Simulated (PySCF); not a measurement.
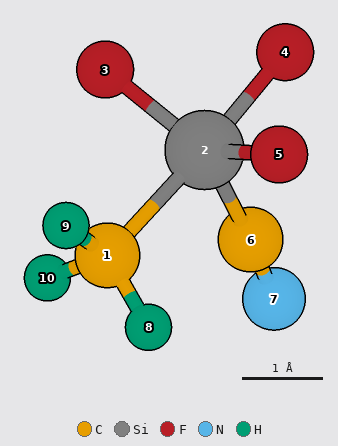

Figure 1. The starting structure (ball-and-stick view, seen at a tilt; atoms are numbered from 1 in the order of the input).

**C$_{2}$H$_{3}$F$_{3}$NSi (charge −1): saddle-point search**

The run: saddle-point search of C$_{2}$H$_{3}$F$_{3}$NSi, charge −1, SMILES C[Si-](F)(F)(F)C#N. Method and program: B3LYP-D3(BJ)/def2-SVP saddle search from the GFN2-xTB point and Hessian, gas phase (PySCF 2.14.0).

The input:
```
{"job": {"xc": "B3LYP", "basis": "def2-SVP", "kind": "refine"}, "charge": -1, "multiplicity": 1}
C     -1.175606    -0.513953    -0.132241
Si     0.325771     0.683159     0.184040
F     -0.087388     1.631312    -1.120809
F      1.530722     1.817993     0.485384
F     -0.067724     0.836280     1.794645
C      1.613021    -0.656062    -0.189805
N      2.324101    -1.524827    -0.431252
H     -1.162089    -1.367577     0.543568
H     -2.125884    -0.001913     0.015128
H     -1.174924    -0.904412    -1.148658
```

The first line tells a small driver script what to run in PySCF; the rest is the geometry in Å.

Machine: 1 CPU thread, shared host.

Run as:
```bash
OMP_NUM_THREADS=1 python <driver script> task.json out
```

The program's output:
```
step      E/eV     max force
  0    -19636.34295   1.9092
  1    -19636.39391   0.5826
  2    -19636.39212   0.6476
  3    -19636.37316   0.5564
  4    -19636.37496   0.4938
  5    -19636.36445   0.9057
  6    -19636.37320   0.2379
  7    -19636.36640   0.4652
  8    -19636.37113   0.0648
  9    -19636.36680   0.2394
 10    -19636.36985   0.0630
 11    -19636.36777   0.0734
 12    -19636.36618   0.1082
 13    -19636.36441   0.0632
 14    -19636.36242   0.0437
 15    -19636.36020   0.0621
 16    -19636.35980   0.0496
 17    -19636.35999   0.0396
 18    -19636.36006   0.0247
 19    -19636.36008   0.0062
```

Trajectory as extended XYZ (Å, eV, eV/Å), 10 of the 20 frames kept, from step=0 to step=19:
```
10
Properties=species:S:1:pos:R:3:forces:R:3 step=0 energy=-19636.34295
C    -1.1756   -0.5140   -0.1322    0.4670   0.4250   0.1080
Si    0.3258    0.6832    0.1840   -0.2020   0.2920   0.0790
F    -0.0874    1.6313   -1.1208   -0.4330  -0.0460  -0.3300
F     1.5307    1.8180    0.4854    0.5350  -0.0040  -0.0120
F    -0.0677    0.8363    1.7946   -0.4370  -0.2020   0.2890
C     1.6130   -0.6561   -0.1898   -0.8170   1.1590   0.3220
N     2.3241   -1.5248   -0.4313    1.2000  -1.4300  -0.4000
H    -1.1621   -1.3676    0.5436    0.0740  -0.3760   0.3720
H    -2.1259   -0.0019    0.0151   -0.4540   0.3150   0.0880
H    -1.1749   -0.9044   -1.1487    0.0670  -0.1330  -0.5160
10
Properties=species:S:1:pos:R:3:forces:R:3 step=2 energy=-19636.39212
C    -1.2104   -0.4956   -0.1260    0.0560   0.0240   0.0840
Si    0.3196    0.6459    0.1777   -0.0650   0.1320   0.0750
F    -0.1179    1.5773   -1.1412   -0.1190   0.0500  -0.1140
F     1.5348    1.7773    0.4784    0.1360  -0.0530  -0.0130
F    -0.0791    0.7480    1.7998   -0.1240   0.0060   0.1130
C     1.6676   -0.6657   -0.2029    0.4910  -0.4020  -0.1290
N     2.5066   -1.4447   -0.4337   -0.4530   0.3180   0.1000
H    -1.2655   -1.3266    0.5972    0.0440  -0.0310   0.0150
H    -2.1332    0.1026   -0.0076    0.0130  -0.0100  -0.0060
H    -1.2227   -0.9184   -1.1417    0.0200  -0.0330  -0.1250
10
Properties=species:S:1:pos:R:3:forces:R:3 step=4 energy=-19636.37496
C    -1.2147   -0.4809   -0.1189   -0.0010   0.0630  -0.1130
Si    0.3170    0.6512    0.1777    0.0170   0.0690  -0.1010
F    -0.0480    1.4959   -1.2322   -0.0590   0.0290   0.0830
F     1.4744    1.8342    0.4991    0.0440  -0.0760  -0.0440
F    -0.0660    0.6980    1.8128   -0.0640   0.0150   0.0630
C     1.6691   -0.6602   -0.1893    0.4140  -0.2630  -0.0570
N     2.4960   -1.4495   -0.4228   -0.3690   0.2630   0.0890
H    -1.2285   -1.3422    0.5658    0.0130  -0.0740   0.0650
H    -2.1355    0.1025    0.0659   -0.0220  -0.0150   0.0040
H    -1.2638   -0.8490   -1.1581    0.0290  -0.0100   0.0120
10
Properties=species:S:1:pos:R:3:forces:R:3 step=6 energy=-19636.37320
C    -1.2180   -0.4761   -0.1268   -0.0160   0.0080  -0.0520
Si    0.3181    0.6517    0.1659    0.0150   0.0050   0.0990
F    -0.0650    1.4986   -1.2354   -0.0400   0.0550  -0.0120
F     1.4657    1.8463    0.4759    0.0340  -0.0700   0.0020
F    -0.0401    0.6697    1.8109   -0.0440   0.0600  -0.0320
C     1.6793   -0.6601   -0.1689    0.1870  -0.1130  -0.0940
N     2.5000   -1.4583   -0.3840   -0.1940   0.1240   0.0510
H    -1.2162   -1.3507    0.5445    0.0070  -0.0250   0.0110
H    -2.1364    0.1031    0.0906    0.0270  -0.0410  -0.0200
H    -1.2875   -0.8243   -1.1727    0.0250  -0.0030   0.0460
10
Properties=species:S:1:pos:R:3:forces:R:3 step=8 energy=-19636.37113
C    -1.2197   -0.4740   -0.1263    0.0210  -0.0030  -0.0280
Si    0.3192    0.6516    0.1643    0.0080   0.0150   0.0560
F    -0.0521    1.4865   -1.2491   -0.0290   0.0480   0.0150
F     1.4575    1.8528    0.4804    0.0270  -0.0520  -0.0050
F    -0.0418    0.6645    1.8091   -0.0300   0.0560  -0.0130
C     1.6852   -0.6546   -0.1701   -0.0250   0.0240  -0.0290
N     2.4971   -1.4605   -0.3784   -0.0080  -0.0300   0.0010
H    -1.2104   -1.3549    0.5368    0.0080  -0.0220   0.0130
H    -2.1361    0.1003    0.1069    0.0040  -0.0160  -0.0160
H    -1.2989   -0.8116   -1.1735    0.0220  -0.0200   0.0050
10
Properties=species:S:1:pos:R:3:forces:R:3 step=11 energy=-19636.36777
C    -1.2213   -0.4710   -0.1246    0.0230   0.0090  -0.0170
Si    0.3192    0.6521    0.1656    0.0030   0.0180  -0.0110
F    -0.0368    1.4729   -1.2630   -0.0230   0.0290   0.0540
F     1.4430    1.8640    0.4886    0.0220  -0.0400  -0.0130
F    -0.0336    0.6491    1.8133   -0.0270   0.0450  -0.0100
C     1.6844   -0.6499   -0.1776    0.0530  -0.0440  -0.0030
N     2.4948   -1.4600   -0.3789   -0.0660   0.0320   0.0020
H    -1.2128   -1.3497    0.5408    0.0100  -0.0260   0.0180
H    -2.1374    0.1032    0.1065   -0.0180  -0.0030  -0.0100
H    -1.2996   -0.8106   -1.1706    0.0240  -0.0200  -0.0100
10
Properties=species:S:1:pos:R:3:forces:R:3 step=13 energy=-19636.36441
C    -1.2219   -0.4655   -0.1207    0.0010  -0.0060   0.0000
Si    0.3194    0.6546    0.1718   -0.0020  -0.0020  -0.0040
F    -0.0161    1.4543   -1.2750   -0.0250   0.0210   0.0400
F     1.4182    1.8850    0.5018    0.0260  -0.0200  -0.0050
F    -0.0169    0.6248    1.8250   -0.0200   0.0350  -0.0260
C     1.6828   -0.6440   -0.1804    0.0470  -0.0420  -0.0050
N     2.4789   -1.4622   -0.4037   -0.0430   0.0300   0.0130
H    -1.2222   -1.3320    0.5621    0.0020  -0.0010  -0.0050
H    -2.1449    0.1097    0.0812    0.0020  -0.0070  -0.0090
H    -1.2772   -0.8247   -1.1619    0.0110  -0.0090   0.0030
10
Properties=species:S:1:pos:R:3:forces:R:3 step=15 energy=-19636.36020
C    -1.2290   -0.4573   -0.1163    0.0140   0.0180  -0.0020
Si    0.3204    0.6517    0.1743    0.0070  -0.0220   0.0220
F     0.0069    1.4240   -1.2955   -0.0030  -0.0090   0.0450
F     1.3800    1.9124    0.5125   -0.0080  -0.0020  -0.0030
F     0.0166    0.5776    1.8359    0.0000   0.0240  -0.0530
C     1.6903   -0.6366   -0.1809    0.0340  -0.0450  -0.0260
N     2.4815   -1.4558   -0.4177   -0.0370   0.0400   0.0240
H    -1.2468   -1.3113    0.5804    0.0050  -0.0090   0.0090
H    -2.1506    0.1277    0.0590   -0.0160   0.0080  -0.0020
H    -1.2694   -0.8324   -1.1519    0.0040  -0.0030  -0.0130
10
Properties=species:S:1:pos:R:3:forces:R:3 step=17 energy=-19636.35999
C    -1.2323   -0.4540   -0.1158    0.0200   0.0080  -0.0040
Si    0.3220    0.6477    0.1733    0.0060   0.0310   0.0080
F     0.0136    1.4109   -1.3011    0.0060   0.0060  -0.0090
F     1.3657    1.9228    0.5133   -0.0220  -0.0320  -0.0080
F     0.0276    0.5635    1.8343    0.0050   0.0020   0.0050
C     1.6950   -0.6353   -0.1823   -0.0150   0.0050   0.0040
N     2.4876   -1.4544   -0.4111    0.0140  -0.0100   0.0010
H    -1.2509   -1.3097    0.5783    0.0000  -0.0180   0.0150
H    -2.1515    0.1334    0.0636   -0.0160   0.0140   0.0020
H    -1.2770   -0.8250   -1.1525    0.0030  -0.0060  -0.0150
10
Properties=species:S:1:pos:R:3:forces:R:3 step=19 energy=-19636.36008
C    -1.2323   -0.4537   -0.1156    0.0000   0.0000   0.0000
Si    0.3213    0.6483    0.1735    0.0000   0.0000   0.0020
F     0.0128    1.4126   -1.3007    0.0010  -0.0010  -0.0020
F     1.3660    1.9207    0.5129    0.0000   0.0000   0.0000
F     0.0291    0.5629    1.8352   -0.0010   0.0020  -0.0020
C     1.6936   -0.6358   -0.1831    0.0030  -0.0050   0.0000
N     2.4882   -1.4533   -0.4114   -0.0030   0.0020   0.0050
H    -1.2517   -1.3088    0.5803    0.0000   0.0010   0.0000
H    -2.1526    0.1340    0.0609   -0.0010   0.0010  -0.0020
H    -1.2744   -0.8267   -1.1522    0.0010  -0.0010  -0.0010
```

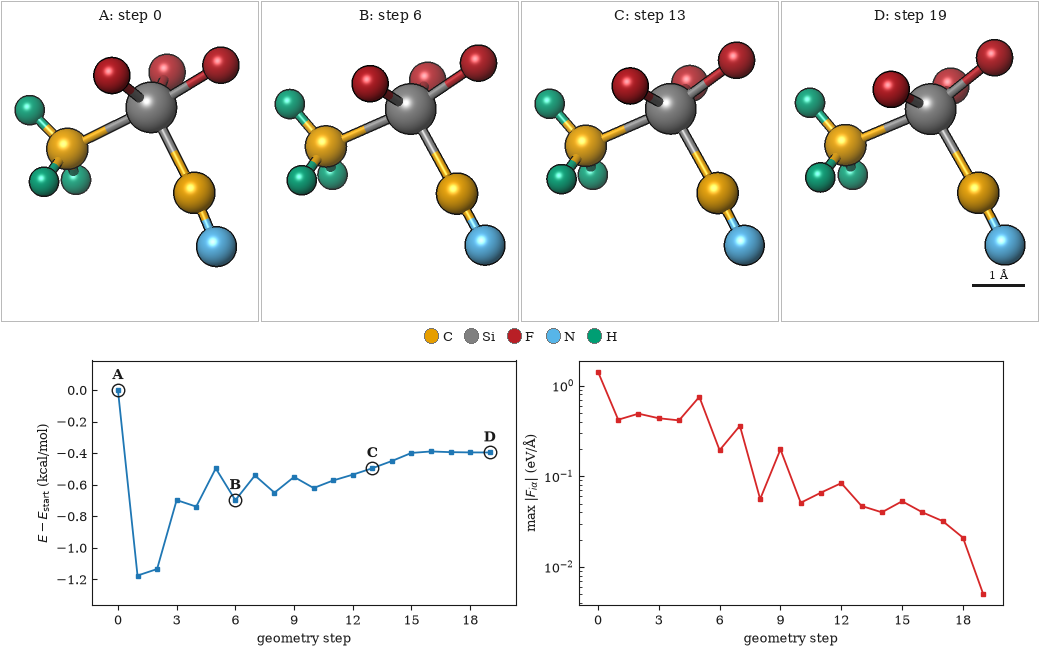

Figure 2. Frames of the saddle-point search (ball-and-stick view, seen at a tilt) above the curves, on which the letters mark them (steps are counted from 0).

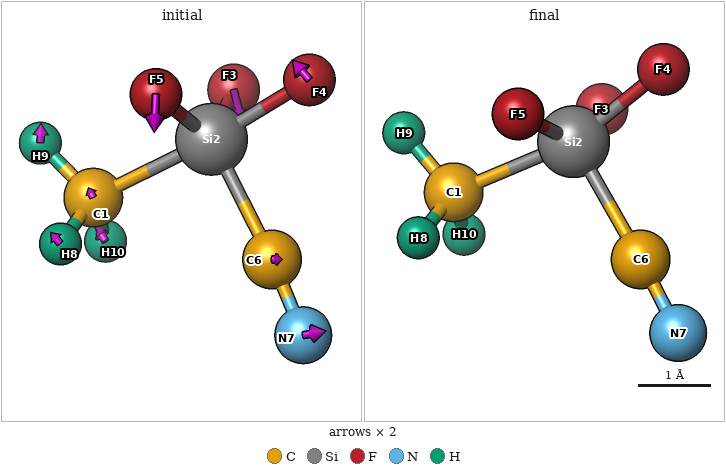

Figure 3. Before (left) and after (right) the saddle-point search, at one scale (ball-and-stick view, seen at a tilt). The pink arrows give the displacements, magnified 2 times. The atom that moves furthest after the best rigid fit is F3 (0.30 Å). Largest moves by element: F 0.30 Å, N 0.18 Å, H 0.14 Å, C 0.08 Å, Si 0.04 Å. Among the contacts that change: Si2–F5 1.665 → 1.689 Å, Si2–F3 1.665 → 1.689 Å, C1–Si2 1.946 → 1.927 Å, Si2–C6 1.895 → 1.913 Å. Among the angles that change: F3–Si2–F5 130.3° → 148.2°, C1–Si2–F4 175.3° → 164.7°, F3–Si2–C6 114.6° → 105.8°. Over 19 geometry steps the energy falls by 0.40 kcal/mol. The largest force component goes from 1.4 to 0.005 eV/Å. (Atoms are counted from 1 in the order of the input.)

Summary:

- outcome: converged
- total energy: −721.622929 hartree
- wall time: 2.8 min
- peak memory: 0.56 GiB

Hardware used: one thread of Intel Xeon Platinum 8488C. The machine was shared with other jobs.
